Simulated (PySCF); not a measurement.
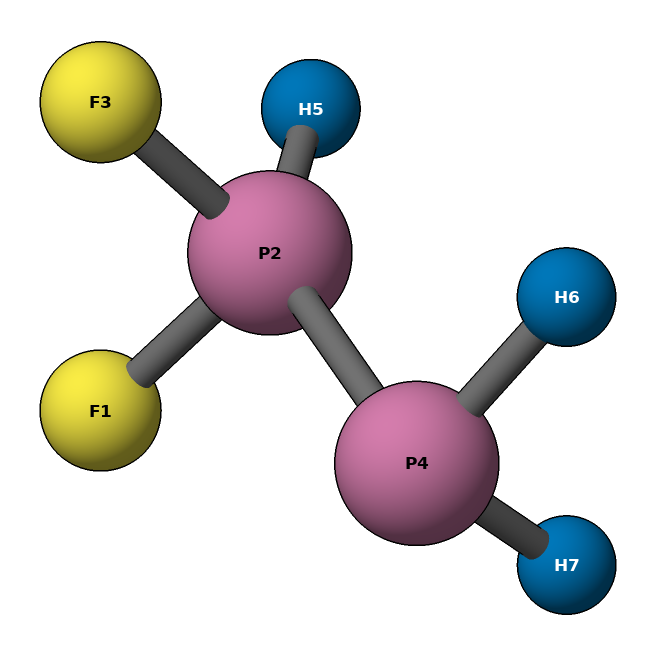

The questions are on Mulliken charges. Charge +1, singlet. The geometry was computed by an optimisation with GFN2-xTB. No frequency run is at hand to confirm it as a minimum. Method: PBE0/pcSseg-1, gas phase (PySCF 2.14.0).

Give the Mulliken charges atom by atom.

```tsv
atom	value (e)
F1	−0.28
P2	0.97
F3	−0.28
P4	0.13
H5	0.17
H6	0.15
H7	0.15
```

Mulliken values depend strongly on the basis set and can even reverse the polarity of a bond. The geometry is semi-empirical. Around P such bond lengths and angles can be off by a tenth of an ångström or more and by several degrees, and values that hang on the shape move with them.

The PBE0/pcSseg-1 NMR shielding run behind this (7 atoms in its input) took 17 s (wall time) on one thread (processor not recorded).
